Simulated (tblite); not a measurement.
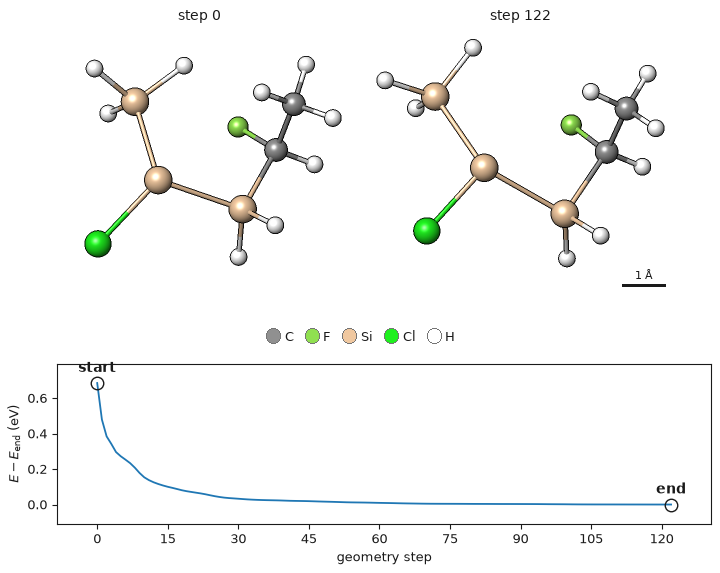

First and last geometry of a relaxation of C₂H₉ClFSi₃ (multiplicity 2), with the history of the run. A ball-and-stick model, seen face on.

Method: GFN2-xTB geometry optimisation, gas phase (tblite 0.8.0). 

**What do the curves and the structures tell?**

It converged. Over 122 geometry steps the energy falls by 0.685 eV. The atom that moves furthest after the best rigid fit is an H atom (0.87 Å). By element the largest moves are H 0.87 Å, Cl 0.78 Å, Si 0.52 Å, C 0.31 Å, F 0.29 Å. Some distances before and after: Si–Si 2.216 → 2.329 Å, C–Si 1.852 → 1.930 Å, Si–Si 2.232 → 2.310 Å, C–H 1.126 → 1.086 Å. Among the angles between lasting bonds that change: Si–Si–Si 109.1° → 127.5°, Si–Si–H 112.4° → 125.6°, Si–Si–H 106.9° → 114.6°. Among other motions, groups turn about Si–Si by about 30°, Si–Si by about 25°. The run took 1 s on 1 thread of Arm Neoverse V2, with other jobs on the host.

```csv
step,"E − E(0), eV"
0,0.0000
1,-0.2059
2,-0.3007
3,-0.3432
4,-0.3892
5,-0.4127
6,-0.4318
7,-0.4516
8,-0.4772
9,-0.5069
10,-0.5314
16,-0.5911
22,-0.6223
28,-0.6485
34,-0.6586
39,-0.6621
45,-0.6659
51,-0.6706
57,-0.6739
63,-0.6771
69,-0.6800
75,-0.6809
81,-0.6815
87,-0.6820
93,-0.6824
98,-0.6833
104,-0.6843
110,-0.6846
116,-0.6848
122,-0.6849
```
